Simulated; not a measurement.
## Run report: Nd⁺, atomic calculation

- system: the Nd⁺ ion in the configuration [Xe] 4f4 6s1 (open shells shared over both j by 2j + 1). The speed of light is set to 116.481 atomic units.
- method: Dirac Kohn-Sham, LDA (Slater exchange, Perdew-Wang correlation), spin-unpolarised, spherical densities, point nucleus (the in-house radial solver)

## The input
```
Z 60
configuration [Xe] 4f4 6s1
relativity Dirac
functional lda,pw
spin unpolarised
j_filling average
nucleus point
c 116.4806
```

Energies in input and log are in hartree, lengths in bohr.

Hardware: 1 CPU thread, shared host.

## The program's output
```
1s1/2   1   2.0000       -1628.95236412
2s1/2   1   2.0000        -267.09128675
2p1/2   1   2.0000        -252.57576344
2p3/2   1   4.0000        -224.74182055
3s1/2   1   2.0000         -58.16554866
3p1/2   1   2.0000         -52.02284253
3p3/2   1   4.0000         -46.44843526
3d3/2   1   4.0000         -36.03456666
3d5/2   1   6.0000         -34.89326870
4s1/2   1   2.0000         -11.80499162
4p1/2   1   2.0000          -9.49188822
4p3/2   1   4.0000          -8.27157590
4d3/2   1   4.0000          -4.58132247
4d5/2   1   6.0000          -4.37803853
4f5/2   1   1.7143          -0.26614304
4f7/2   1   2.2857          -0.24648621
5s1/2   1   2.0000          -1.78969812
5p1/2   1   2.0000          -1.16585726
5p3/2   1   4.0000          -0.99874523
6s1/2   1   1.0000          -0.31877659
Etot -9774.631877004296
Ekin 10914.021477045964
Encl -24228.080656630205
Eh 3759.0163878625517
Exc -219.58908528260747
err 2.866880633947323e-09
it 16
```

## Orbitals

| orbital | occupation | energy (eV) | ⟨r⟩ (bohr) | outer maximum (bohr) |
| --- | --- | --- | --- | --- |
| 1s | 2 | −44326.1 | 0.02295 | 0.0144 |
| 2s | 2 | −7267.9 | 0.09744 | 0.0831 |
| 2p1/2 | 2 | −6872.9 | 0.08116 | 0.0623 |
| 2p3/2 | 4 | −6115.5 | 0.09022 | 0.0701 |
| 3s | 2 | −1582.8 | 0.2599 | 0.238 |
| 3p1/2 | 2 | −1415.6 | 0.2494 | 0.225 |
| 3p3/2 | 4 | −1263.9 | 0.2671 | 0.242 |
| 3d3/2 | 4 | −980.551 | 0.2384 | 0.193 |
| 3d5/2 | 6 | −949.494 | 0.2439 | 0.197 |
| 4s | 2 | −321.230 | 0.5943 | 0.553 |
| 4p1/2 | 2 | −258.287 | 0.6098 | 0.560 |
| 4p3/2 | 4 | −225.081 | 0.6504 | 0.596 |
| 4d3/2 | 4 | −124.664 | 0.7001 | 0.613 |
| 4d5/2 | 6 | −119.132 | 0.7144 | 0.624 |
| 5s | 2 | −48.700 | 1.436 | 1.29 |
| 5p1/2 | 2 | −31.725 | 1.621 | 1.41 |
| 5p3/2 | 4 | −27.177 | 1.753 | 1.52 |
| 6s | 1 | −8.674 | 3.883 | 3.43 |
| 4f5/2 | 1.714 | −7.242 | 1.129 | 0.666 |
| 4f7/2 | 2.286 | −6.707 | 1.161 | 0.674 |

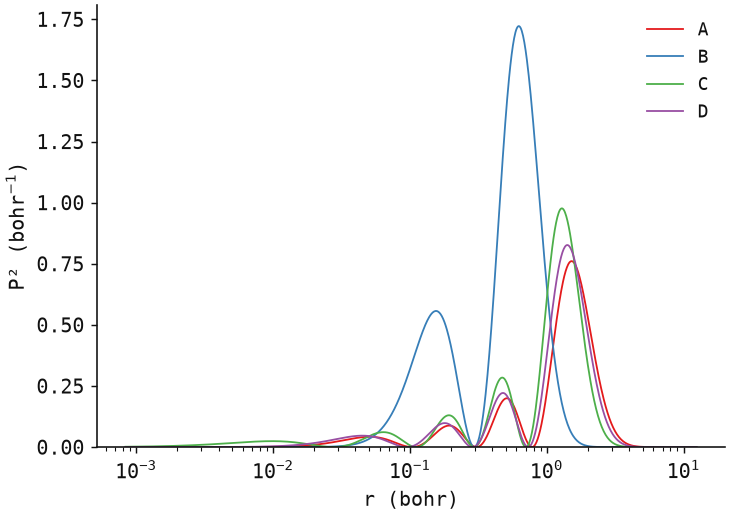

*The radial probability densities P² (large components) of 5p3/2, 5p1/2, 4d5/2 and 5s.*

A is 5p3/2; B is 4d5/2; C is 5s; D is 5p1/2. 4d5/2: outer maximum at 0.624 bohr, ⟨r⟩ = 0.714 bohr, 1 node, eigenvalue −119.1 eV; 5s: outer maximum at 1.29 bohr, ⟨r⟩ = 1.44 bohr, 4 nodes, eigenvalue −48.7 eV; 5p1/2: outer maximum at 1.41 bohr, ⟨r⟩ = 1.62 bohr, 3 nodes, eigenvalue −31.7 eV; 5p3/2: outer maximum at 1.52 bohr, ⟨r⟩ = 1.75 bohr, 3 nodes, eigenvalue −27.2 eV.

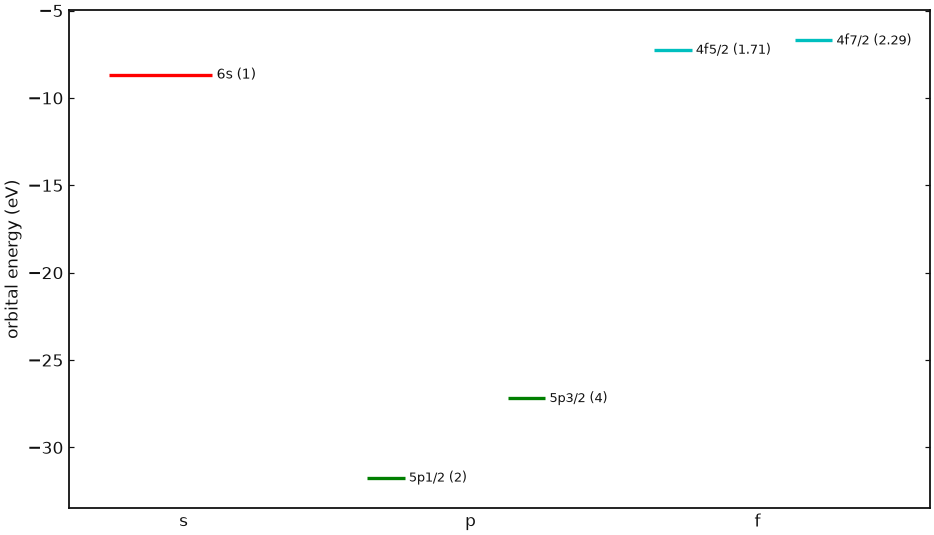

*The outer levels are drawn (occupations in brackets, the lower j at the left of each column).*

The highest occupied level is 4f7/2 at −6.71 eV. From the top down the occupied levels run 4f7/2 (−6.71 eV), 4f5/2 (−7.24 eV), 6s (−8.67 eV), 5p3/2 (−27.2 eV), 5p1/2 (−31.7 eV). Spin-orbit splittings: 4f 0.535 eV, 5p 4.55 eV.

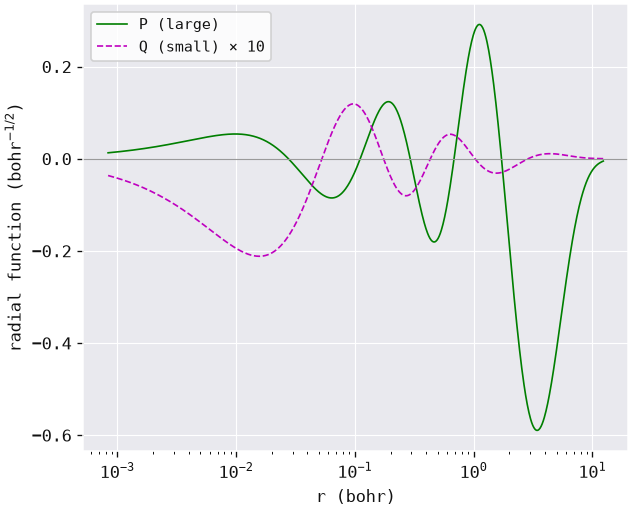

*The large and small radial components of the 6s1/2 spinor.*

The spinor has κ = −1: the large component has l = 0 and 5 radial nodes (r = 0.0276, 0.111, 0.293, 0.686 and 1.72 bohr), the small one has l = 1. The small component carries 0.0046 % of the norm; ⟨r⟩ = 3.88 bohr and the eigenvalue is −8.67 eV.

## Key numbers

| quantity | value |
| --- | --- |
| outcome | converged |
| total energy | −9774.6319 hartree |
| kinetic energy | 10914.0215 hartree |
| electron–nucleus energy | −24228.0807 hartree |
| Hartree energy | 3759.0164 hartree |
| exchange–correlation energy | −219.589085 hartree |
| radius at density 0.001 e/bohr³ | 4.58 bohr |
| SCF iterations | 16 |

## Remarks

The speed of light is 0.85 times its true value, so the relativistic shifts and splittings are not those of the real element.

Time and hardware: the run behind this took 0.17 s of wall time on one thread (processor not recorded).
